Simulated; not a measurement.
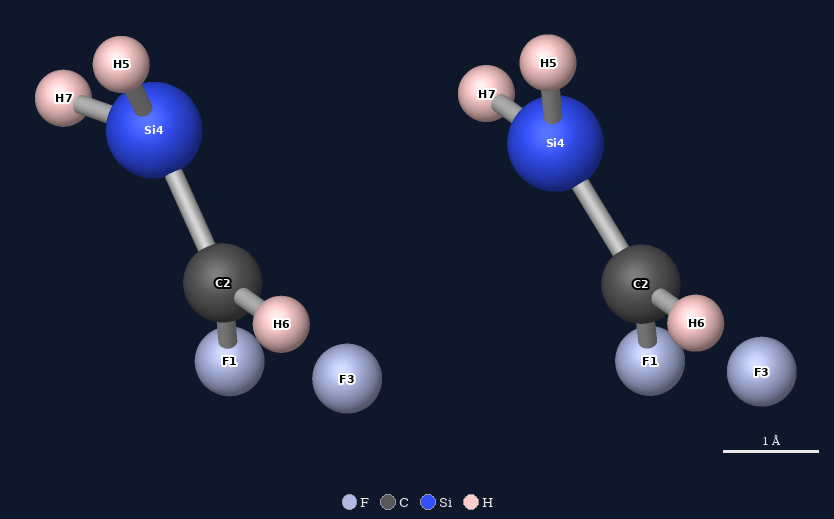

Two geometries of CH3F2Si (charge −1), drawn at one scale. One is the start of a relaxation, the other its converged end. A ball-and-stick model, seen from a free direction.

All numbers below come from an electronic-structure code, RKS PBE0-D4/def2-TZVPD. (force threshold 0.005 eV/Å; at most 200 steps)

**Which of the two is the end point?**

The right one is the relaxed one. After 9 geometry steps the energy has fallen by 3.32 kJ/mol. The largest force component goes from 0.63 to 0.0047 eV/Å. The largest move after the best rigid fit is that of Si4, 0.23 Å. Largest moves by element: Si 0.23 Å, H 0.10 Å, F 0.08 Å, C 0.04 Å. Some distances before and after: C2–Si4 1.772 → 1.735 Å, C2–H6 1.215 → 1.188 Å, Si4–H7 1.513 → 1.490 Å, Si4–H5 1.501 → 1.478 Å. Among the angles between lasting bonds that change: C2–Si4–H7 122.3° → 126.1°, C2–Si4–H5 115.1° → 118.8°, Si4–C2–H6 127.8° → 125.6°. Cost: 35 s on 2 threads of Arm Neoverse V2 (shared host).
